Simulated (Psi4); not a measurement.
# B3LYP/def2-TZVP (core potential, sweep point 6) run of CH2FI (fluoroiodomethane)

Aim: the vertical singlet–triplet gap of CH2FI (fluoroiodomethane) at B3LYP/def2-TZVP (core potential, sweep point 6), from 2 runs. 

The results are computed with Psi4 1.11.

4 further runs of the same task are left out: 4 set aside as unsound or not needed.

### 1 The system as given

The species is CH2FI (5 atoms), meant as a singlet with charge 0. As SMILES, `FCI`. The shape is that of a PBE0-D4/def2-TZVP optimisation.

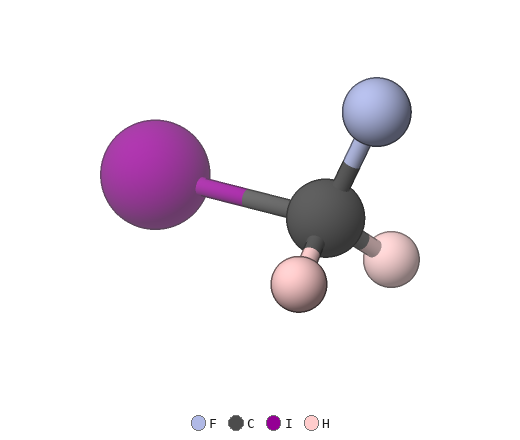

Viewed from a chosen angle; fluorine light blue, carbon dark grey, iodine purple, hydrogen pink.

### 2 The energy at B3LYP/def2-TZVP (core potential, sweep point 6)

Contents of ch2fi.in:

```
memory 1600 MB

molecule m {
  0 1
  F      1.196300     0.710900    -0.175500
  C      0.160600    -0.114100     0.103400
  I     -1.632300     0.547900    -0.864200
  H      0.368100    -1.112000    -0.277200
  H     -0.042700    -0.106200     1.172200
  symmetry c1
}

set {
  basis def2-TZVP
  puream true
  scf_type pk
  dft_radial_points 99
  dft_spherical_points 590
}

energy('b3lyp')
```

Run with:

```
$ psi4 -n 1 ch2fi.in ch2fi.out
```

ch2fi.out:

```text
[...]
    !!!  WARNING: ECP capability is in beta. Please check occupations closely.  !!!
[...]
  Running in c1 symmetry.
[...]
  Nuclear repulsion =  119.814502107405204
[...]
  Multiplicity = 1
[...]
  Nalpha       = 21
  Nbeta        = 21
[...]
    Number of basis functions: 124
[...]
   @RKS iter   1:  -436.73782781423347   -2.31848e+00   6.61546e-03 ADIIS/DIIS
[...]
   @RKS iter   8:  -437.00489066179802   -1.15733e-08   9.68075e-07 DIIS
[...]
    Orbital Energies [Eh]
    ---------------------
    Doubly Occupied:
       1A    -24.703443     2A    -10.305626     3A     -6.849220
       4A     -4.873459     5A     -4.862290     6A     -4.861670
       7A     -1.921603     8A     -1.918061     9A     -1.917529
      10A     -1.907882    11A     -1.907877    12A     -1.239723
      13A     -0.760655    14A     -0.663508    15A     -0.535640
      16A     -0.532872    17A     -0.483264    18A     -0.389252
      19A     -0.344006    20A     -0.276527    21A     -0.269890
[...]
  @RKS Final Energy:  -437.00489066179802
   => Energetics <=
    Nuclear Repulsion Energy =            119.8145021074052039
    One-Electron Energy =                -948.2154915114301730
    Two-Electron Energy =                 422.9319350227912651
    DFT Exchange-Correlation Energy =     -31.5358362805643750
    Empirical Dispersion Energy =           0.0000000000000000
    VV10 Nonlocal Energy =                  0.0000000000000000
    Total Energy =                       -437.0048906617980151
[...]
 Multipole Moments:
 ------------------------------------------------------------------------------------
     Multipole            Electronic (a.u.)      Nuclear  (a.u.)        Total (a.u.)
 ------------------------------------------------------------------------------------
 L = 1.  Multiply by 2.5417464519 to convert [e a0] to [Debye]
 Dipole X            :        -36.0687340           36.0756482            0.0069142
 Dipole Y            :          5.0264814           -5.5434283           -0.5169468
 Dipole Z            :        -13.7122448           14.0729227            0.3606779
 Magnitude           :                                                    0.6303732
[...]
```

Run time: 11 s. Hardware: 1 thread of Intel Xeon 6975P-C (Granite Rapids), shared host; peak memory 0.8 GiB.

### 3 The triplet, same level

Contents of ch2fi.in:

```
memory 1600 MB

molecule {
  0 3
  F      1.196300     0.710900    -0.175500
  C      0.160600    -0.114100     0.103400
  I     -1.632300     0.547900    -0.864200
  H      0.368100    -1.112000    -0.277200
  H     -0.042700    -0.106200     1.172200
  symmetry c1
}

set reference uks
set puream true
set scf_type pk
set dft_radial_points 99
set dft_spherical_points 590
set maxiter 150

e, wfn = energy('b3lyp/def2-TZVP', return_wfn=True)
print_variables()
```

Run with:

```
$ psi4 -n 1 ch2fi.in ch2fi.out
```

ch2fi.out:

```text
[...]
    !!!  WARNING: ECP capability is in beta. Please check occupations closely.  !!!
[...]
  Running in c1 symmetry.
[...]
  Nuclear repulsion =  119.814502107405204
[...]
  Multiplicity = 3
[...]
  Nalpha       = 22
  Nbeta        = 20
[...]
    Number of basis functions: 124
[...]
   @UKS iter   1:  -436.55016034984050   -2.13081e+00   6.77788e-03 ADIIS/DIIS
[...]
   @UKS iter  10:  -436.84144061888725   -2.91432e-08   4.27290e-07 DIIS
[...]
   @S^2 Observed:                2.004363845E+00
[...]
    Orbital Energies [Eh]
    ---------------------
    Alpha Occupied:
       1A    -24.677612     2A    -10.235691     3A     -6.892351
       4A     -4.919345     5A     -4.906382     6A     -4.900870
       7A     -1.967259     8A     -1.964286     9A     -1.959862
      10A     -1.949377    11A     -1.949227    12A     -1.215167
      13A     -0.777708    14A     -0.673213    15A     -0.512002
      16A     -0.511807    17A     -0.475551    18A     -0.376439
      19A     -0.350366    20A     -0.332765    21A     -0.309166
      22A     -0.116879
    Alpha Virtual:
      23A      0.050173    24A      0.071607    25A      0.085239
[...]
  @UKS Final Energy:  -436.84144061888725
   => Energetics <=
    Nuclear Repulsion Energy =            119.8145021074052039
    One-Electron Energy =                -947.6558949493422688
    Two-Electron Energy =                 422.5599618655242580
    DFT Exchange-Correlation Energy =     -31.5600096424745047
    Empirical Dispersion Energy =           0.0000000000000000
    VV10 Nonlocal Energy =                  0.0000000000000000
    Total Energy =                       -436.8414406188872476
[...]
 Multipole Moments:
 ------------------------------------------------------------------------------------
     Multipole            Electronic (a.u.)      Nuclear  (a.u.)        Total (a.u.)
 ------------------------------------------------------------------------------------
 L = 1.  Multiply by 2.5417464519 to convert [e a0] to [Debye]
 Dipole X            :        -36.3308909           36.0756482           -0.2552426
 Dipole Y            :          5.1543586           -5.5434283           -0.3890697
 Dipole Z            :        -13.8752887           14.0729227            0.1976340
 Magnitude           :                                                    0.5055523
[...]
```

It took 18 s on 1 thread of Intel Xeon 6975P-C (Granite Rapids), shared host; peak memory 0.8 GiB.

### 4 Outcome

At B3LYP/def2-TZVP (core potential, sweep point 6):

| quantity | value |
| --- | --- |
| singlet: total energy | -437.00489 Eh |
| singlet: dipole moment | 1.60 D |
| singlet: HOMO energy | -7.34 eV |
| singlet: LUMO energy | -1.33 eV |
| singlet: HOMO–LUMO gap | 6.01 eV |
| triplet: total energy | -436.84144 Eh |
| triplet: dipole moment | 1.28 D |
| triplet: HOMO energy (highest over α and β) | -3.18 eV |
| triplet: ⟨S²⟩ | 2.004 |
| vertical energy of the triplet above the singlet | 4.448 eV |

What this shows: At this shape the triplet lies 4.45 eV (103 kcal/mol) above the singlet.
